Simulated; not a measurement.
# HF/6-31G(d) (spherical functions) run of C4H10S (2-methyl-2-propanethiol)

Aim: the vertical ionisation energy of C4H10S (2-methyl-2-propanethiol) at HF/6-31G* (spherical functions), from 2 runs. 

Program for the calculation: unnamed code.

54 further runs of the same task are left out: 54 set aside as unsound or not needed. Runs told in other sessions of the task aren't counted.

**1. Starting point**

C4H10S: 15 atoms, total charge 0, spin state singlet. SMILES: `CC(C)(C)S`. The shape is that of a PBE0-D4/def2-TZVP optimisation. This is one conformer, not always the lowest.

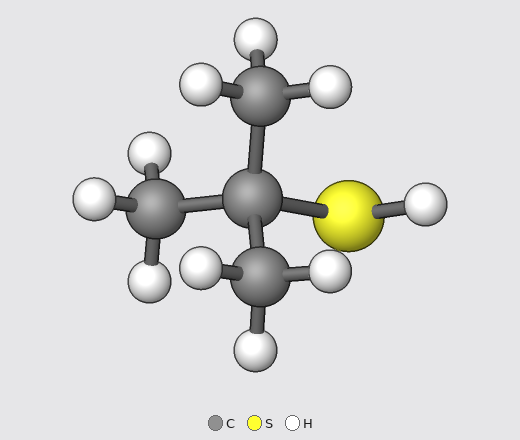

The structure, seen from a chosen angle (carbon grey, sulfur yellow, hydrogen white).

**2. A single-point energy at HF/6-31G(d) (spherical functions)**

Contents of run.yaml:

```yaml
crystal:
  periodic: [false, false, false]
  atoms:
    - {symbol: C, position_ang: [-1.294560, 0.271770, 0.558460]}
    - {symbol: C, position_ang: [0.117550, 0.180400, -0.000410]}
    - {symbol: C, position_ang: [1.065180, -0.394480, 1.045110]}
    - {symbol: C, position_ang: [0.142770, -0.669650, -1.261950]}
    - {symbol: S, position_ang: [0.763880, 1.861190, -0.359340]}
    - {symbol: H, position_ang: [-1.320920, 0.889740, 1.457310]}
    - {symbol: H, position_ang: [-1.980960, 0.705210, -0.172720]}
    - {symbol: H, position_ang: [-1.662210, -0.728010, 0.812930]}
    - {symbol: H, position_ang: [1.069950, 0.214040, 1.952100]}
    - {symbol: H, position_ang: [2.086870, -0.453240, 0.663460]}
    - {symbol: H, position_ang: [0.743520, -1.404280, 1.314200]}
    - {symbol: H, position_ang: [-0.201170, -1.684750, -1.036700]}
    - {symbol: H, position_ang: [1.151250, -0.729060, -1.674200]}
    - {symbol: H, position_ang: [-0.514930, -0.255640, -2.029860]}
    - {symbol: H, position_ang: [-0.166220, 2.196760, -1.268390]}
basis:
  gaussian:
    orbitals: 6-31G_st_-spherical.json
magnetization:
  spin_polarized: false
hamiltonian:
  xc: hf
accuracy: high
output:
  orbitals: {seedname: orbitals}
```

The basis set 6-31G* is read from a file made from the Basis Set Exchange's data (not shown).

Run with:

```console
$ dft run run.yaml --threads 1 --pin off --max-ram 3480MiB --events-out events.jsonl --progress --plain --runs-dir runs
```

What it wrote:

```text
Warning: RAYON_NUM_THREADS=1 ignored (pool sized by the plan → 1); use --threads N
Functional definition: HF
  name "HF"
  exchange = exact_x
  correlation = 0
2404 factors; integrals over basis functions are off by at most 3.7e-9 eV
mean field evaluation 1: about -15094.2535 eV, gradient 2.9e1 eV
mean field evaluation 2: about -15094.2537 eV, gradient 2.9e1 eV
mean field evaluation 4: about -15096.9355 eV, gradient 2.8e0 eV
mean field evaluation 8: about -15096.9619 eV, gradient 8.3e-5 eV
mean field -15096.96193158 eV, -554.8031178974 hartree, gradient 1.6e-8 eV, S^2 0.000000; 0 other end points of the search recorded, 0 dependent functions left out
reference -15096.96193158 eV, -554.8031178974 hartree; 25, 25 occupied and 69, 69 virtual orbitals, 2404 factors
Total energy: -15096.96193158 eV, -554.8031178974 hartree
```

Run time: 4.5 s. Hardware: 1 thread of Arm Neoverse V1, shared host; peak memory 0.31 GiB.

**3. The doublet cation at the same level**

Contents of molecule.yaml:

```yaml
crystal:
  periodic: [false, false, false]
  atoms:
    - symbol: C
      position_ang: [-1.294560, 0.271770, 0.558460]
    - symbol: C
      position_ang: [0.117550, 0.180400, -0.000410]
    - symbol: C
      position_ang: [1.065180, -0.394480, 1.045110]
    - symbol: C
      position_ang: [0.142770, -0.669650, -1.261950]
    - symbol: S
      position_ang: [0.763880, 1.861190, -0.359340]
    - symbol: H
      position_ang: [-1.320920, 0.889740, 1.457310]
    - symbol: H
      position_ang: [-1.980960, 0.705210, -0.172720]
    - symbol: H
      position_ang: [-1.662210, -0.728010, 0.812930]
    - symbol: H
      position_ang: [1.069950, 0.214040, 1.952100]
    - symbol: H
      position_ang: [2.086870, -0.453240, 0.663460]
    - symbol: H
      position_ang: [0.743520, -1.404280, 1.314200]
    - symbol: H
      position_ang: [-0.201170, -1.684750, -1.036700]
    - symbol: H
      position_ang: [1.151250, -0.729060, -1.674200]
    - symbol: H
      position_ang: [-0.514930, -0.255640, -2.029860]
    - symbol: H
      position_ang: [-0.166220, 2.196760, -1.268390]
basis:
  gaussian: {orbitals: 6-31G_st_-spherical.json}
magnetization: {spin_polarized: true, initial_magnetization: 1}
accuracy: high
output: {orbitals: {seedname: orbitals}}
total_charge: 1
hamiltonian: {xc: hf}
```

The basis set 6-31G* is read from a file made from the Basis Set Exchange's data (not shown).

Run with:

```console
$ dft run molecule.yaml --threads 1 --pin off --max-ram 3480MiB --events-out events.jsonl --progress --plain --runs-dir runs
```

What it wrote:

```text
Warning: RAYON_NUM_THREADS=1 ignored (pool sized by the plan → 1); use --threads N
Functional definition: HF
  name "HF"
  exchange = exact_x
  correlation = 0
2406 factors; integrals over basis functions are off by at most 3.7e-9 eV
mean field evaluation 1: about -15083.8988 eV, gradient 2.9e1 eV
mean field evaluation 2: about -15083.8988 eV, gradient 2.9e1 eV
mean field evaluation 4: about -15088.8819 eV, gradient 3.3e0 eV
mean field evaluation 8: about -15088.9835 eV, gradient 1.3e-1 eV
mean field -15088.98400184 eV, -554.5099343869 hartree, gradient 1.9e-8 eV, S^2 0.762710; 0 other end points of the search recorded, 0 dependent functions left out
reference -15088.98400184 eV, -554.5099343869 hartree; 25, 24 occupied and 69, 70 virtual orbitals, 2406 factors
Total energy: -15088.98400184 eV, -554.5099343869 hartree
```

Wall time 6.6 s (1 thread of Arm Neoverse V1, shared host); peak memory 0.41 GiB.

**4. Results**

Level: HF/6-31G* (spherical functions).

```
                                          quantity          value
                      singlet C4H10S: total energy  -554.80312 Eh
                       singlet C4H10S: HOMO energy       -9.54 eV
                       singlet C4H10S: LUMO energy        4.70 eV
                     singlet C4H10S: HOMO–LUMO gap       14.24 eV
                      doublet cation: total energy  -554.50993 Eh
doublet cation: HOMO energy (highest over α and β)      -18.08 eV
 doublet cation: LUMO energy (lowest over α and β)       -6.53 eV
                              doublet cation: ⟨S²⟩          0.763
vertical ionisation energy (to the doublet cation)       7.978 eV
```

Removing an electron at fixed nuclei costs 7.98 eV (770 kJ/mol). The negative HOMO energy of the first species, 9.54 eV, lies 1.56 eV above that difference.
